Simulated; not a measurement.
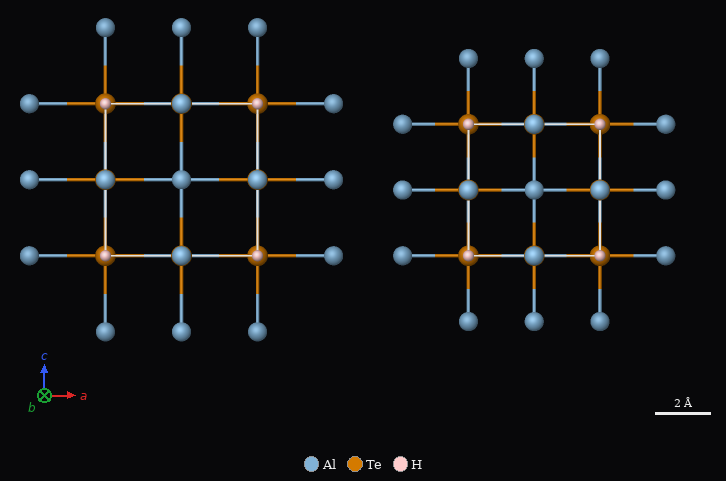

Two geometries of crystalline Al₃Te₃H₂ (a generated structure, set up in Pm-3m) (coarse preliminary run), drawn at one scale. One is the start of a relaxation, the other its converged end. A ball-and-stick model of the cell of the calculation, seen along the b axis.

Level of theory: DFT PBE, scalar-relativistic, plane waves, PAW. Set-up: plane-wave cutoff 420 eV; k-point mesh 4 × 4 × 4; occupations gaussian; smearing width 0.1 eV; no spin polarisation; cell and atoms relaxed; force threshold 0.04 eV/Å; at most 70 steps.

**Which one is relaxed?**

The left one is the relaxed one. The energy falls by 775 meV per atom in 6 accepted moves (8 points after the start). All forces vanish by symmetry, so only the cell relaxes. Pressure: 45.66 GPa at the start and 0.19 GPa at the end. The SCF was repeated twice at an unchanged geometry on a basis and grid sized afresh for the cell, which shifted the energy by 15.4 meV per atom at most. No atom moves by more than 0.005 Å relative to the cell. Cell: a = b = c 4.832 → 5.586 Å (+15.6 %). Volume +54.6 %. Among the contacts that change: Te–Te 3.417 → 3.950 Å, Al–Te 2.416 → 2.793 Å. The space group stays Pm-3m (No. 221).

The PBE cell relaxation behind this (8 atoms in its input) took 30 s of wall time on one thread of Arm Neoverse V2, with a peak memory of 0.4 GiB. The command was `dft run input.yaml --threads 1 --pin off --max-ram 2048MiB --backend cpu --events-out ev --progress --plain --runs-dir out`. The host was shared, so the time is rough. The program was a development build.
